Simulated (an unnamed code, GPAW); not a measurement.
# 1T-CdBr2 monolayer in an electric field

Wanted: the out-of-plane polarisability of 1T-CdBr2 monolayer.

Method: unnamed-code plane waves; layer without images along its normal, relaxation of atoms and in-plane cell, in the first sound run; inputs show where later runs differ, in GPAW 26.7.0 and the unnamed code.

## (1) The structure

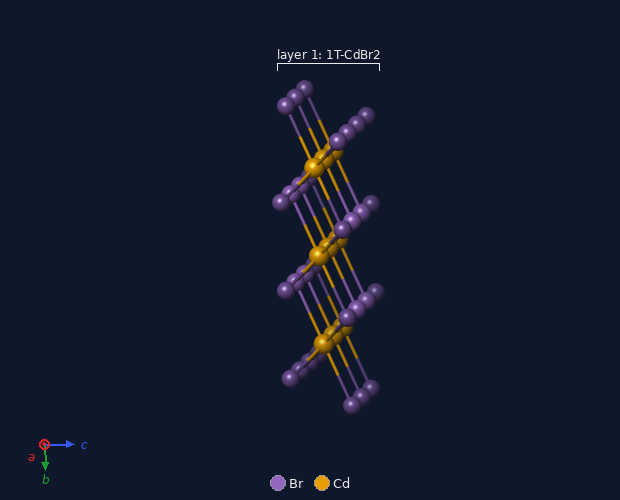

The cell as given, from the side, with the c axis across the page (bromine purple, cadmium orange). 2×2×1 cells are drawn. Some periodic images of atoms are drawn too.

The cell holds 3 atoms: 2 Br and 1 Cd. Its edges and angles: a = 4.070 Å, b = 4.070 Å, c = 18.169 Å, α = 90.0°, β = 90.0°, γ = 120.0°. Vacuum lies along c.

## (2) Relaxation

The atoms are relaxed first, since the surface dipole, and with it the work function, follows the positions of the outer layers.

File input.yaml:

```yaml
crystal:
  lattice:
    - [4.07, 0.0, 0.0]
    - [-2.035, 3.5247233934, 0.0]
    - [0.0, 0.0, 18.1689727222]
  atoms:
    - { symbol: Br, position: [0.6666666667, 0.3333333333, 0.4403110799] }
    - { symbol: Cd, position: [0.0, 0.0, 0.5] }
    - { symbol: Br, position: [0.3333333333, 0.6666666667, 0.5596889201] }
  periodic: [true, true, false]
kpoints:
  mp_grid: { grid: [9, 9, 1] }
hamiltonian:
  xc: pbe
scf:
  occupations: { method: fermi_dirac, width: 0.05 }
relax:
  f_tol: 0.01
  max_steps: 90
  cell: {}
```

Launch:

```
$ dft run input.yaml --threads 4 --pin off --max-ram 8192MiB --backend cpu --events-out ev --progress --plain --runs-dir out
```

Numbers of over 12 decimals in the logs are rounded to 6 here.

Log:

```text
Warning: crystal.periodic: the lattice vector that does not repeat stood 0.000° off the slab's normal, 18.169 Å along it as the deck builds it. The run solves the slab on a vector along the normal, 28.138 Å long, with every atom where it was (on the deck's vector they left 16.00 Å outside them, and the widest stretch free of ions among them is 1.08 Å). A fractional position that the run reports is one of the run's ce [...]
crystal.periodic: the lattice vector that does not repeat stood 0.000° off the slab's normal, 18.169 Å along it as the deck builds it. The run solves the slab on a vector along the normal, 28.138 Å long, with every atom where it was (on the deck's vector they left 16.00 Å outside them, and the widest stretch free of ions among them is 1.08 Å). A fractional position that the run reports is one of the run's cell, which [...]
Engine: dft, aarch64-unknown-linux-gnu
Pseudopotentials: kind: paw
Pseudopotential: Br, paw, valence charge 7, recommended cutoff 420 eV (normal), Br.paw
Pseudopotential: Cd, paw, valence charge 20, recommended cutoff 420 eV (normal), Cd.paw
Functional definition: PBE
  parameter kappa = 0.804
  parameter beta = 0.066725
  exchange = pbe_x(kappa = kappa, mu = beta*pi^2/3)
  correlation = pbe_c(beta = beta)
Crystal: 3 atoms, lattice volume = 403.656 Å³
Basis set: ecut = 420 eV, 7895 PW (Γ), exchange–correlation on 60×60×384 points (8 copies of the dense FFT grid, shifted against one another)
Bands: 21, of which v1, the nominal top of the filled ones, is band 17 counted from 1 (16 counted from 0)
Symmetry: 12 space group operations
Space group: P-3m1 (ITA 164), of the structure as read, at distance tolerance 7.4e-5 Å
k-points: 12 of 81
Non-local potential: Br, projectors of the file, l = 0: 2, l = 1: 2, l = 2: 2
Non-local potential: Cd, projectors of the file, l = 0: 3, l = 1: 2, l = 2: 2, l = 3: 1
PAW form: soft (Blöchl's): semilocal exchange-correlation on the pseudo side does not see the compensation charge
PAW one-centre angular grid: Br, 110 points (default); XC on 64 Gauss nodes
PAW one-centre angular grid: Cd, 590 points (default); XC on 64 Gauss nodes
Initial density: superposition of atomic densities (neutral atoms: chi_scale 0, normalization atom), corrected by the library's trained network
Initial wavefunctions: pseudopotential atomic-orbital guess
Functional: x = pbe(κ = 0.804, μ = 0.219515), c = pbe(β = 0.066725)
SCF iter   1: F=—  HF=-13822.027652 eV  |F-HF|=—  |Δ(HF+E_count)|=         —  Δρ=4.31e-4  dr2=4.42e-4  ethr=1.77e-3  ⟨swp⟩=17.3  Hψ=2318  notcnv=0
preconditioner: auto → Resta (q_TF=auto, 1.806 Å⁻¹)  ε∞=1.6  [insulator: Δε(μ)=3.321 eV  Ē_g=12.420 eV  σ=0.050 eV  W_gap=1.00  n_scr=34 (ndim 8)  ℏωp=9.4 eV  f_vac=0.790  D(μ)=0.00/eV (n_scr^D=0)  ε∞_Penn≈1.6  vacuum switching on, ρ_ref=1.1e-2 e/Å³]
SCF iter   2: F=—  HF=-13822.029812 eV  |F-HF|=—  |Δ(HF+E_count)|=   2.16e-3  Δρ=2.50e-4  dr2=1.57e-4  ethr=1.30e-6  ⟨swp⟩=4.5  Hψ=992  notcnv=0
SCF iter   3: F=—  HF=-13822.030188 eV  |F-HF|=—  |Δ(HF+E_count)|=   3.76e-4  Δρ=1.59e-4  dr2=6.68e-5  ethr=4.63e-7  ⟨swp⟩=3.2  Hψ=590  notcnv=0
SCF iter   4: F=—  HF=-13822.030245 eV  |F-HF|=—  |Δ(HF+E_count)|=   5.73e-5  Δρ=2.77e-5  dr2=2.77e-6  ethr=1.97e-7  ⟨swp⟩=3.1  Hψ=470  notcnv=0
SCF iter   5: F=—  HF=-13822.030248 eV  |F-HF|=—  |Δ(HF+E_count)|=   2.47e-6  Δρ=1.13e-5  dr2=3.85e-7  ethr=8.16e-9  ⟨swp⟩=3.0  Hψ=506  notcnv=0
SCF iter   6: F=-13822.030248 eV  HF=-13822.030248 eV  |F-HF|=2.00e-8  |Δ(HF+E_count)|=   9.03e-8  Δρ=3.50e-6  dr2=3.53e-8  ethr=2.94e-10  ⟨swp⟩=7.2  Hψ=1301  notcnv=0
SCF 1 converged in 6 iterations: F = -13822.030248 eV  dr2 = 3.53e-8
  greatest PAW one-centre occupation: 1.000 electrons in one spin orbital (limit 2), on the Cd atom at site 1 (counted from 0), in its partial waves of l = 0
relax step   1: F+E_penalty+E_count = -13822.03024805 eV  Δ(F+E_penalty+E_count) = +0.000e0 eV  max|allowed force component| = 3.285e0 eV/Å  Δτ_max = 0.0000 Å  P = +10.048 N/m  Ω = 403.656 Å³  fix = [c, alpha, beta]  reactions: c +0.000 N/m  (6 SCF iters, dr2 threshold 1.00e-7 eV, accepted)
Crystal: 3 atoms, lattice volume = 410.668 Å³
Basis set: ecut = 420 eV, 7955 PW (Γ), exchange–correlation on 60×60×384 points (8 copies of the dense FFT grid, shifted against one another)
Initial density: handed on by an earlier stage of this run
Initial wavefunctions: those handed on with the density
iter 1 solved again at ethr=6.64e-5 eV; its pass at ethr=3.10e-3 eV (dr2=2.26e-2 eV) is discarded
SCF iter   1: F=—  HF=-13823.072373 eV  |F-HF|=—  |Δ(HF+E_count)|=         —  Δρ=2.45e-3  dr2=2.23e-2  ethr=6.64e-5  ⟨swp⟩=2.8  Hψ=2220  notcnv=0
preconditioner: auto → Resta (q_TF=auto, 1.801 Å⁻¹)  ε∞=1.6  [insulator: Δε(μ)=3.393 eV  Ē_g=12.056 eV  σ=0.050 eV  W_gap=1.00  n_scr=34 (ndim 8)  ℏωp=9.3 eV  f_vac=0.778  D(μ)=0.00/eV (n_scr^D=0)  ε∞_Penn≈1.6  vacuum switching on, ρ_ref=1.1e-2 e/Å³]
SCF iter   2: F=—  HF=-13823.067552 eV  |F-HF|=—  |Δ(HF+E_count)|=   4.82e-3  Δρ=1.19e-3  dr2=3.16e-3  ethr=6.57e-5  ⟨swp⟩=2.1  Hψ=360  notcnv=0
SCF iter   3: F=—  HF=-13823.067656 eV  |F-HF|=—  |Δ(HF+E_count)|=   1.04e-4  Δρ=3.33e-4  dr2=2.97e-4  ethr=9.30e-6  ⟨swp⟩=2.6  Hψ=400  notcnv=0
SCF iter   4: F=—  HF=-13823.067814 eV  |F-HF|=—  |Δ(HF+E_count)|=   1.58e-4  Δρ=1.35e-4  dr2=6.78e-5  ethr=8.73e-7  ⟨swp⟩=3.0  Hψ=558  notcnv=0
SCF iter   5: F=—  HF=-13823.067798 eV  |F-HF|=—  |Δ(HF+E_count)|=   1.58e-5  Δρ=2.50e-5  dr2=1.74e-6  ethr=1.99e-7  ⟨swp⟩=3.0  Hψ=491  notcnv=0
SCF iter   6: F=-13823.067800 eV  HF=-13823.067800 eV  |F-HF|=2.43e-8  |Δ(HF+E_count)|=   1.42e-6  Δρ=4.86e-6  dr2=8.37e-8  ethr=8.82e-10  ⟨swp⟩=7.2  Hψ=1270  notcnv=0
SCF 2 converged in 6 iterations: F = -13823.067800 eV  dr2 = 8.37e-8
relax step   2: F+E_penalty+E_count = -13823.06779961 eV  Δ(F+E_penalty+E_count) = -1.038e0 eV  max|allowed force component| = 1.574e0 eV/Å  Δτ_max = 0.1950 Å  P = +3.773 N/m  Ω = 410.668 Å³  energy of the carried Pulay correction = -2.944e-4 eV  fix = [c, alpha, beta]  reactions: c +0.000 N/m  (6 SCF iters, dr2 threshold 3.00e-7 eV, accepted)
Crystal: 3 atoms, lattice volume = 407.249 Å³
Basis set: ecut = 420 eV, 7931 PW (Γ), exchange–correlation on 60×60×384 points (8 copies of the dense FFT grid, shifted against one another)
iter 1 solved again at ethr=9.49e-5 eV; its pass at ethr=3.10e-3 eV (dr2=3.23e-2 eV) is discarded
SCF iter   1: F=—  HF=-13823.439068 eV  |F-HF|=—  |Δ(HF+E_count)|=         —  Δρ=2.24e-3  dr2=2.56e-2  ethr=9.49e-5  ⟨swp⟩=2.1  Hψ=1971  notcnv=0
preconditioner: auto → Resta (q_TF=auto, 1.804 Å⁻¹)  ε∞=1.6  [insulator: Δε(μ)=3.382 eV  Ē_g=11.805 eV  σ=0.050 eV  W_gap=1.00  n_scr=34 (ndim 8)  ℏωp=9.4 eV  f_vac=0.766  D(μ)=0.00/eV (n_scr^D=0)  ε∞_Penn≈1.6  vacuum switching on, ρ_ref=1.0e-2 e/Å³]
SCF iter   2: F=—  HF=-13823.433086 eV  |F-HF|=—  |Δ(HF+E_count)|=   5.98e-3  Δρ=1.09e-3  dr2=3.52e-3  ethr=7.53e-5  ⟨swp⟩=2.1  Hψ=413  notcnv=0
SCF iter   3: F=—  HF=-13823.432681 eV  |F-HF|=—  |Δ(HF+E_count)|=   4.05e-4  Δρ=3.58e-4  dr2=6.20e-4  ethr=1.04e-5  ⟨swp⟩=2.7  Hψ=434  notcnv=0
SCF iter   4: F=—  HF=-13823.432645 eV  |F-HF|=—  |Δ(HF+E_count)|=   3.58e-5  Δρ=8.16e-5  dr2=2.26e-5  ethr=1.82e-6  ⟨swp⟩=3.2  Hψ=473  notcnv=0
SCF iter   5: F=—  HF=-13823.432752 eV  |F-HF|=—  |Δ(HF+E_count)|=   1.07e-4  Δρ=3.03e-5  dr2=2.62e-6  ethr=6.66e-8  ⟨swp⟩=3.2  Hψ=524  notcnv=0
SCF iter   6: F=-13823.432753 eV  HF=-13823.432753 eV  |F-HF|=5.59e-8  |Δ(HF+E_count)|=   6.88e-7  Δρ=4.76e-6  dr2=6.25e-8  ethr=8.82e-10  ⟨swp⟩=5.1  Hψ=1433  notcnv=0
SCF 3 converged in 6 iterations: F = -13823.432753 eV  dr2 = 6.25e-8
relax step   3: F+E_penalty+E_count = -13823.43275266 eV  Δ(F+E_penalty+E_count) = -3.650e-1 eV  max|allowed force component| = 4.229e-1 eV/Å  Δτ_max = 0.1946 Å  P = +0.767 N/m  Ω = 407.249 Å³  energy of the carried Pulay correction = -1.519e-4 eV  fix = [c, alpha, beta]  reactions: c +0.000 N/m  (6 SCF iters, dr2 threshold 3.00e-7 eV, accepted)
[...]
relax step   4: F+E_penalty+E_count = -13823.45692962 eV  Δ(F+E_penalty+E_count) = -2.418e-2 eV  max|allowed force component| = 2.229e-1 eV/Å  Δτ_max = 0.1356 Å  P = -0.517 N/m  Ω = 403.418 Å³  energy of the carried Pulay correction = +1.018e-5 eV  fix = [c, alpha, beta]  reactions: c -0.000 N/m  (6 SCF iters, dr2 threshold 3.00e-7 eV, accepted)
[...]
relax step   5: F+E_penalty+E_count = -13823.46715844 eV  Δ(F+E_penalty+E_count) = -1.023e-2 eV  max|allowed force component| = 1.365e-2 eV/Å  Δτ_max = 0.0448 Å  P = -0.103 N/m  Ω = 404.049 Å³  energy of the carried Pulay correction = -1.672e-5 eV  fix = [c, alpha, beta]  reactions: c -0.000 N/m  (5 SCF iters, dr2 threshold 3.00e-7 eV, accepted)
[...]
relax step   6: F+E_penalty+E_count = -13823.46730609 eV  Δ(F+E_penalty+E_count) = -1.476e-4 eV  max|allowed force component| = 4.823e-5 eV/Å  Δτ_max = 0.0012 Å  P = -0.046 N/m  Ω = 403.415 Å³  energy of the carried Pulay correction = +1.030e-5 eV  fix = [c, alpha, beta]  reactions: c -0.000 N/m  (4 SCF iters, dr2 threshold 1.78e-8 eV, accepted)
Initial wavefunctions: pseudopotential atomic-orbital guess (no wavefunctions were taken with the density)
iter 1 solved again at ethr=5.61e-7 eV; its pass at ethr=3.10e-3 eV (dr2=1.91e-4 eV) is discarded
SCF iter   1: F=—  HF=-13823.467178 eV  |F-HF|=—  |Δ(HF+E_count)|=         —  Δρ=2.03e-6  dr2=7.18e-9  ethr=5.61e-7  ⟨swp⟩=5.0  Hψ=3154  notcnv=0
eigensolver tolerance schedule: the retry pair's looser diagonalisation over-reported the residual by 26577.97 of it (diagonalisation noise at an unbounded share of the residual, at the tolerance the schedule requests for it); recorded, not acted on — ethr = c·dr2/N_el stays at c = 1.0e-1
preconditioner: auto → Resta (q_TF=auto, 1.807 Å⁻¹)  ε∞=1.6  [insulator: Δε(μ)=3.234 eV  Ē_g=11.702 eV  σ=0.050 eV  W_gap=1.00  n_scr=34 (ndim 8)  ℏωp=9.4 eV  f_vac=0.761  D(μ)=0.00/eV (n_scr^D=0)  ε∞_Penn≈1.6  vacuum switching on, ρ_ref=9.9e-3 e/Å³]
SCF iter   2: F=—  HF=-13823.467298 eV  |F-HF|=—  |Δ(HF+E_count)|=   1.20e-4  Δρ=9.21e-7  dr2=2.53e-9  ethr=2.11e-11  ⟨swp⟩=6.0  Hψ=1024  notcnv=0
SCF iter   3: F=—  HF=-13823.467298 eV  |F-HF|=—  |Δ(HF+E_count)|=  1.09e-11  Δρ=5.14e-7  dr2=7.11e-10  ethr=7.44e-12  ⟨swp⟩=2.7  Hψ=422  notcnv=0
SCF iter   4: F=—  HF=-13823.467298 eV  |F-HF|=—  |Δ(HF+E_count)|=  7.93e-10  Δρ=1.20e-7  dr2=5.38e-11  ethr=2.09e-12  ⟨swp⟩=2.3  Hψ=411  notcnv=0
SCF iter   5: F=-13823.467298 eV  HF=-13823.467298 eV  |F-HF|=5.46e-12  |Δ(HF+E_count)|=  5.64e-11  Δρ=8.76e-8  dr2=1.52e-11  ethr=1.00e-12  ⟨swp⟩=9.0  Hψ=1642  notcnv=0
SCF 7 converged in 5 iterations: F = -13823.467298 eV  dr2 = 1.52e-11
relax step   7: F+E_penalty+E_count = -13823.46729783 eV  Δ(F+E_penalty+E_count) = +8.262e-6 eV  max|allowed force component| = 5.910e-5 eV/Å  Δτ_max = 0.0000 Å  P = -0.048 N/m  Ω = 403.415 Å³  fix = [c, alpha, beta]  reactions: c -0.000 N/m  stress off target by 4.82e-2 N/m on what of the cell is left free  SCF on the basis re-selected at this cell (its energy is not comparable with the rows above)  (5 SCF iters)
basis re-selected at this cell: Δ(F+E_penalty+E_count) = +8.262e-6 eV, ΔP = -0.003 N/m vs the last step (what re-selecting the basis moved, of the pressure what is left beyond the Pulay correction that the steps carried, after the strain that the cell walked since its last selection, with what the two solves' SCF thresholds leave and, on support functions, any second-order correction that the steps lacked; it is no m [...]
SCF converged after 5 iterations
Free energy (F): -13823.467298 eV
Harris-Foulkes:  -13823.467298 eV  (|F-HF|=5.46e-12)
Internal energy: -13823.467298 eV  (E = F + TS)
E sigma→0 (E₀):  -13823.467298 eV
Fermi energy:    -5.623522 eV
--- Per-component energies (eV) ---
  E_band       = -953.508929
  E_kinetic    = 769.738695
  E_local      = -46169.890174  (includes V_loc(G=0)·N_el)
  E_nonlocal   = 175.547139
  E_hartree    = 22631.766015
  E_xc         = -703.855511
  E_vxc        = -426.297532  (∫ρ·V_xc dr)
  E_paw        = -8578.370075  (= ΣΔE_a)
  E_vpaw       = -566.138809  (= ΣTr[D̂ρ^β])
  E_aug_tail   = 0.000014  (compensation charges beyond the density's cutoff)
  E_ewald      = 18051.596600
  E_smearing   = -0.000000  (= −TS)
  E_closure    = 0.000000  (closes the sum)
  Σ components = -13823.467298   (vs F -13823.467298, Δ=0.00e0)
--- Forces (eV/Å), atoms counted from 1 ---
  atom   1  Br     0.00000000    -0.00000000     0.00005910
  atom   2  Cd     0.00000000     0.00000000     0.00000000
  atom   3  Br    -0.00000000     0.00000000    -0.00005910
  max |Σ_I F_I| component: 6.78e-21 eV/Å
--- 2D stress c σ (N/m, compression-positive) ---
       -0.048196       0.000000       0.000000
        0.000000      -0.048196       0.000000
        0.000000       0.000000      -0.000000
  P = ½ c Tr σ = -0.0482 N/m
--- Relaxed structure (6 steps of the walk, 6 accepted, 1 SCFs on fresh bases) ---
  F+E_penalty+E_count = -13823.46729783 eV   max|allowed force component| = 5.910e-5 eV/Å   (the final SCF, on the basis selected at the relaxed cell)
  cell:  # Å, volume = 403.4147 Å³
    - [4.068782, 0, 0]
    - [-2.034391, 3.523668, 0]
    - [0, 0, 28.137945]
  atoms:
    - { symbol: Br, position: [0.666667, 0.333333, 0.267283] }
    - { symbol: Cd, position: [0, 0, 0.322855] }
    - { symbol: Br, position: [0.333333, 0.666667, 0.378428] }
```

Run time: 11 s. Hardware: 4 threads of Arm Neoverse V1, shared host; peak memory 0.68 GiB.

The steps of the relaxation:

```csv
step,energy less that of the first step (eV),largest force component (eV/Å),volume (Å³)
1,0.0000,3.2845,403.66
2,-1.0376,1.5737,410.67
3,-1.4025,0.4229,407.25
4,-1.4267,0.2229,403.42
5,-1.4369,0.0136,404.05
6,-1.4371,0.0000,403.41
7*,-1.4371,0.0001,403.41
```

Relaxation steps marked * repeat the geometry before them on a plane-wave basis chosen anew for their cell, so energy and pressure can jump there.

Forces are held to the 12 operations that the run works with; a distortion that breaks them can't arise in this run.

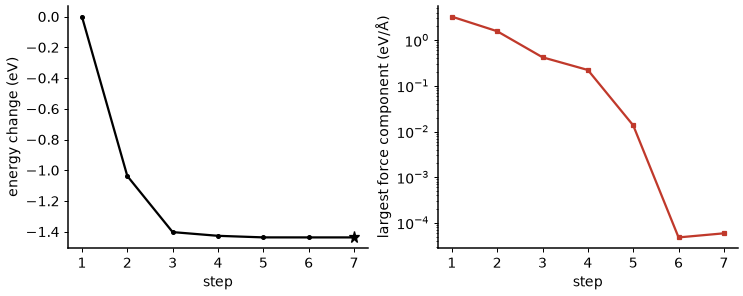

Energy and largest force along the relaxation. Stars mark steps on a basis chosen anew.

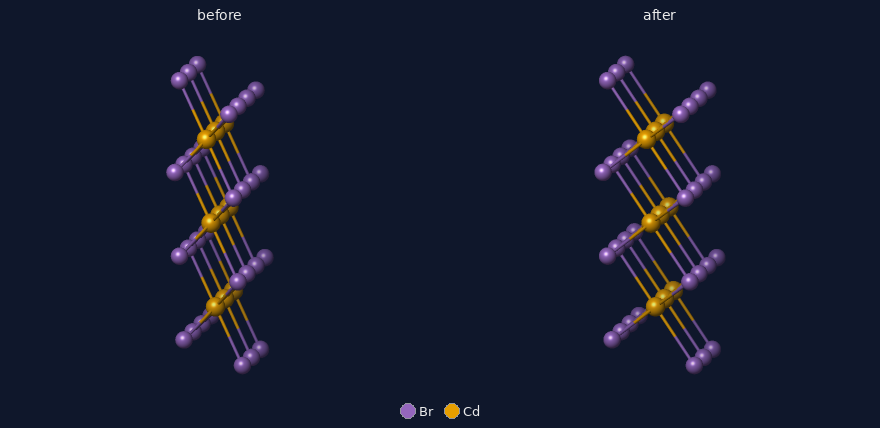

Before and after, at one scale.

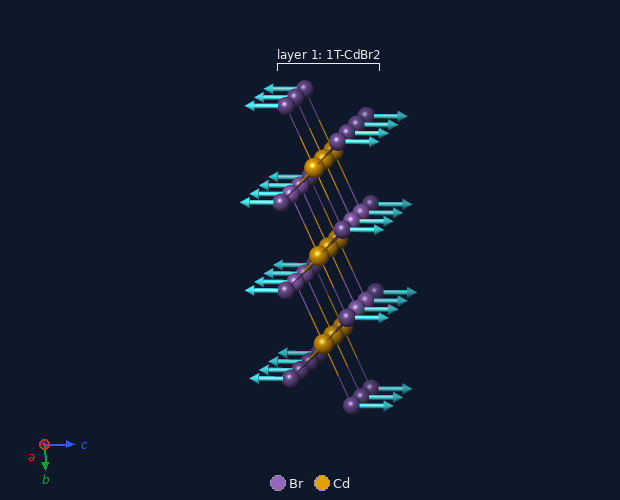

Displacements in the relaxation, exaggerated, measured against the changing cell; the longest in the cell stands for 0.48 Å. 2×2×1 cells are drawn. Some periodic images of atoms are drawn too.

```csv
cell as run,before,after,change
a (Å),4.070,4.069,-0.0 %
b (Å),4.070,4.069,-0.0 %
```

The atoms that moved most (Å, along periodic axes as changes of fractional coordinates times the final cell, across vacuum about the mean position):

```csv
atom,dx,dy,dz,length
Br3,0.000,0.000,0.479,0.479
Br1,0.000,0.000,-0.479,0.479
```

The relaxed structure:

```cif
data_structure
_symmetry_space_group_name_H-M 'P 1'
_symmetry_Int_Tables_number 1
_cell_length_a 4.0688
_cell_length_b 4.0688
_cell_length_c 28.1379
_cell_angle_alpha 90.000
_cell_angle_beta 90.000
_cell_angle_gamma 120.000
_cell_volume 403.41
loop_
_atom_site_label
_atom_site_type_symbol
_atom_site_fract_x
_atom_site_fract_y
_atom_site_fract_z
_atom_site_occupancy
Br1 Br 0.66667 0.33333 0.26728 1
Cd2 Cd 0.00000 0.00000 0.32286 1
Br3 Br 0.33333 0.66667 0.37843 1
```

This step gave:

| Property | Result |
| --- | --- |
| free energy | -13823.4673 eV |
| gap by band count | 3.234 eV |
| symmetry operations | 12 |

The relaxation lowered the energy of the cell by 1.44 eV.

(Continued in part 2 of 2.)

[Logs are printed without paths, hosts, clocks, repeated set-up lines and the standing remarks that a program may print on its own settings, such as how far it seeks lower states.]

[Hosts, paths, dates, database ids (printed as entryN), source tags and the programs' standing remarks are cut or masked in the printed files.]
